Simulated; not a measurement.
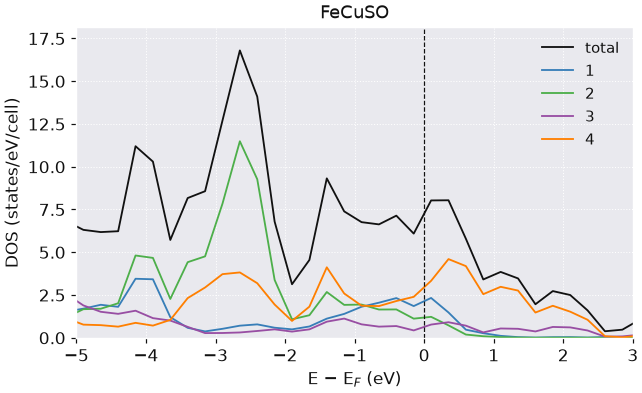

Density of states. Energies are counted from the Fermi level. The partial curves are projected on Löwdin-orthogonalised atomic shells.

Calculation on FeCuSO, space group P1, 8 atoms in the cell, a distorted cell.

Computed with an electronic-structure code: DFT with PBE, PAW plane waves, spin-orbit coupling, 5×5×2 k mesh.

### The numbered curves are projections. Which is which? The candidates: Cu 3d, Fe 3d, O 2p, S 3p.

1 is S 3p; 2 is Cu 3d; 3 is O 2p; 4 is Fe 3d.

### What is the density of states at the Fermi level?

It is a metal. The density of states at the Fermi level is about 7.1 per eV and cell (mean within 0.25 eV), or 0.88 per atom.

This magnetic state lies 19 meV an atom above the lowest one found. The run is magnetic, with a net spin moment of 6.4 μB a cell, so time reversal doesn't pair the spinor levels. The atoms aren't at rest in this cell (largest force 4.2 eV/Å), so the relaxed material can differ. The cell is at 6 GPa in this functional.

Timing: the run behind this (8 atoms in its input) took 4 min on 4 threads (processor not recorded). The program was a development build.
